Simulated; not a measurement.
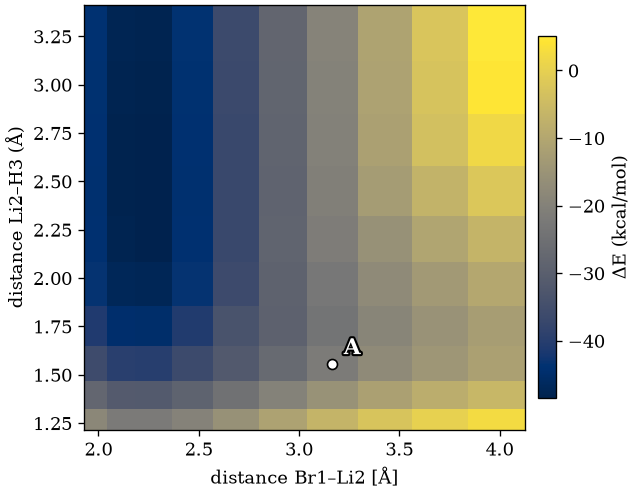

The system Br + LiH, spin multiplicity 2. Coordinates scanned: (1) distance Br1–Li2; (2) distance Li2–H3. Nothing is relaxed (the angle Br1–Li2–H3 is fixed at 180 degrees). Grid: 10 × 10 points. Points are written as (first, second). Energies: kcal/mol, counted from Br far from the relaxed LiH (each part in its own basis). Energies and slopes of some neighbouring points disagree (a jump in structure or state, or too coarse a mesh). All numbers below come from UKS PBE0-D4/def2-SVPD.

The picture shows one coloured cell a grid point, the point A.

### Is A at rest? If not, where is it pushed?

A, at (3.165 Å, 1.555 Å), is not a stationary point. The computed force is 18 kcal/mol for each Å towards smaller values of distance Br1–Li2 and 22 kcal/mol for each Å towards larger values of distance Li2–H3.

The run behind this (3 atoms in its input) took 12 min of wall time on one thread of Arm Neoverse V2. The host was shared, so the time is rough. The program was a development build.
